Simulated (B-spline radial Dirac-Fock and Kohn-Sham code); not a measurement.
The protactinium atom. The calculation used Dirac partial waves in the static Dirac–Fock field with Furness–McCarthy exchange, no polarisation or absorption (a radial B-spline solver).

Before looking at the plot, say what to expect. Its caption: A map of the Sherman function for elastic electron scattering over angle and energy (one row an energy, not to scale).

The largest polarisation on this grid is S = 0.95 at 2.24 keV and 135°. At the highest energy, 108 keV, the extreme is −0.50 near 125°. The model is rough under about 200 eV.

The computed plot:

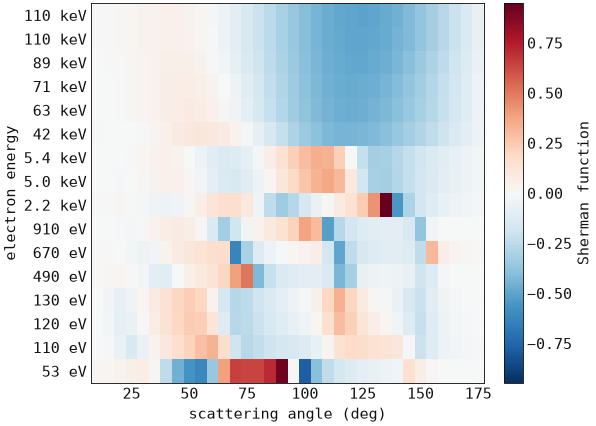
